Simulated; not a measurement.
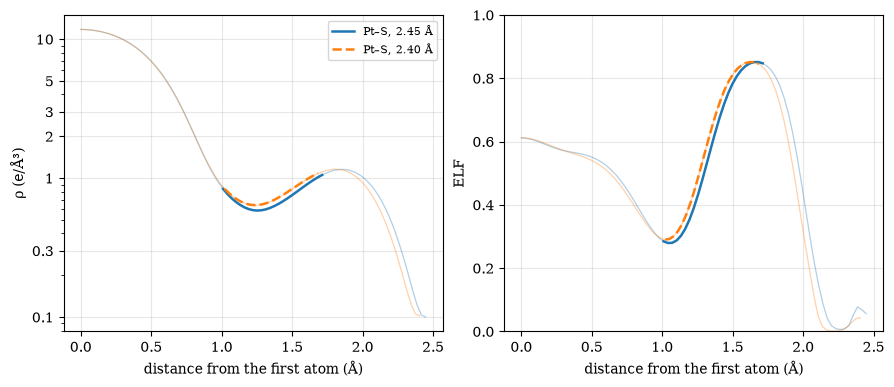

The picture shows: PtS2 (slab). Valence charge density (pseudo) and electron localisation function along straight lines between neighbouring atoms. Thin, pale parts lie inside the atomic spheres.

A point of a scan over the structure, not its minimum; PAW files of the earlier set (soft_1).

Theory: DFT PBE+D3(BJ), scalar-relativistic, plane waves, PAW.

The density is the valence pseudo-density of a PAW calculation; it isn't the true density close to the nuclei.

Q: What can be read from the curves?

A: Pt–S (2.45 Å): the density is about 0.59 e/Å³ at the midpoint; the ELF peaks at about 0.85 in the valence shell of S, 0.8 Å from its nucleus, and is about 0.40 at the midpoint.
Pt–S (2.40 Å): ρ at the midpoint is about 0.64 e/Å³; the ELF peaks at about 0.85 in the valence shell of S, 0.8 Å from its nucleus, and is about 0.40 at the midpoint.

A run of the PBE+D3(BJ) relaxation behind this (6 atoms in its input) took 1.7 min of wall time on one thread of Intel Xeon 6975P-C (Granite Rapids), with a peak memory of 0.51 GiB. The host was shared, and the program was a development build.
